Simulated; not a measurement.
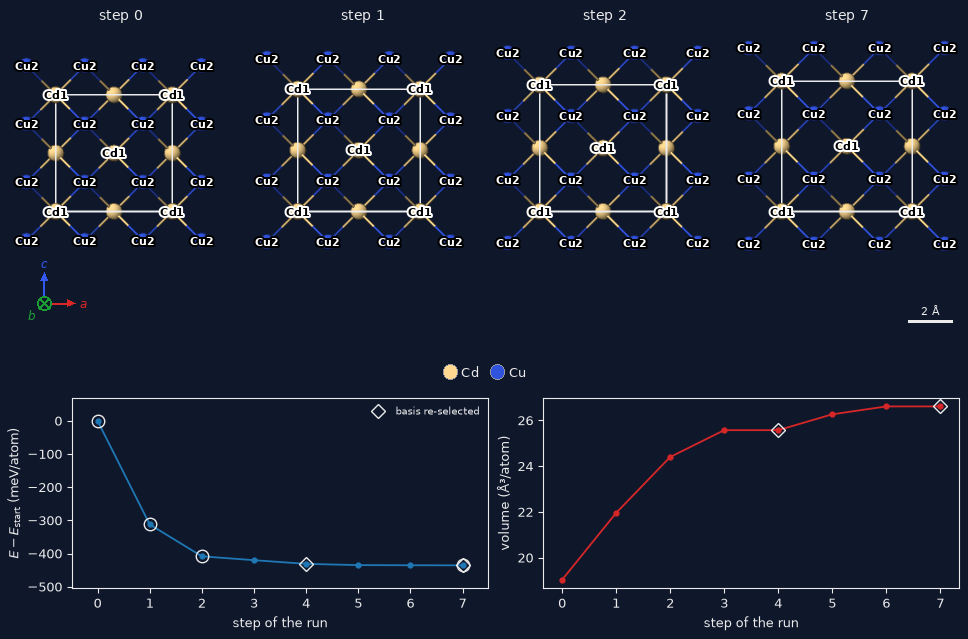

Frames of a relaxation of crystalline CdCu (a generated structure, set up in F-43m) (coarse preliminary run), marked on the history of the run. A ball-and-stick model of the conventional cell (4 times the calculation's cell), seen along the b axis. Lengths and directions refer to the drawn axes.

These are results of DFT PBE, scalar-relativistic, plane waves, PAW, not measurements.

The input:
```yaml
crystal:
  lattice:
    - [0.0, 2.67004519, 2.67004519]
    - [2.67004519, 0.0, 2.67004519]
    - [2.67004519, 2.67004519, 0.0]
  atoms:
    - { symbol: Cd, position: [0.0, 0.0, 0.0] }
    - { symbol: Cu, position: [0.75, 0.75, 0.75] }
basis:
  ecutwfc: 420
kpoints:
  mp_grid: { grid: [6, 6, 6] }
hamiltonian:
  xc: pbe
scf:
  occupations: { method: gaussian, width: 0.1 }
  lower_state_search: "off"
output:
  forces: true
  stress: true
  eigenvalues: true
relax:
  adjacent_minimum: "off"
  f_tol: 0.04
  max_steps: 70
  cell: { stress_tol: 0.4 }
```

Launched with:
```bash
dft run input.yaml --threads 1 --pin off --max-ram 2048MiB --backend cpu --events-out ev --progress --plain --runs-dir out
```

> Describe the path.

The atoms keep their places relative to the cell (all moves are under 0.005 Å). The volume changes by +39.8 %, with a = b = c 5.340 → 5.971 Å (+11.8 %). Among the contacts that change: Cd1–Cu2 2.312 → 2.586 Å. The space group stays F-43m (No. 216). Over 5 accepted moves (7 points after the start) the energy falls by 435 meV per atom. All forces vanish by symmetry, so only the cell relaxes. The pressure goes from 25.94 to 0.01 GPa. The SCF was repeated twice at an unchanged geometry on a basis and grid sized afresh for the cell, which shifted the energy by 11.1 meV per atom at most. The run took 14 s on 1 thread of Arm Neoverse V2, on a shared host, peak memory 0.33 GiB. Energy changes below include the shifts from bases selected anew. From step 0 to 1: volume +15.3 %, energy −312 meV per atom. From step 1 to 2: volume +11.1 %, energy −96.0 meV per atom. From step 2 to 7: volume +9.1 %, energy −27.2 meV per atom.

| step | E − E(0), meV/atom | pressure, GPa | volume, Å³/atom | note |
| --- | --- | --- | --- | --- |
| 0 | 0.00 | 25.94 | 19.035 |  |
| 1 | -312.17 | 10.26 | 21.957 |  |
| 2 | -408.19 | 3.00 | 24.401 |  |
| 3 | -419.82 | 0.35 | 25.574 |  |
| 4 | -430.95 | 1.42 | 25.574 | same geometry, new basis |
| 5 | -434.70 | 0.46 | 26.267 |  |
| 6 | -435.09 | 0.04 | 26.612 |  |
| 7 | -435.41 | 0.01 | 26.612 | same geometry, new basis |
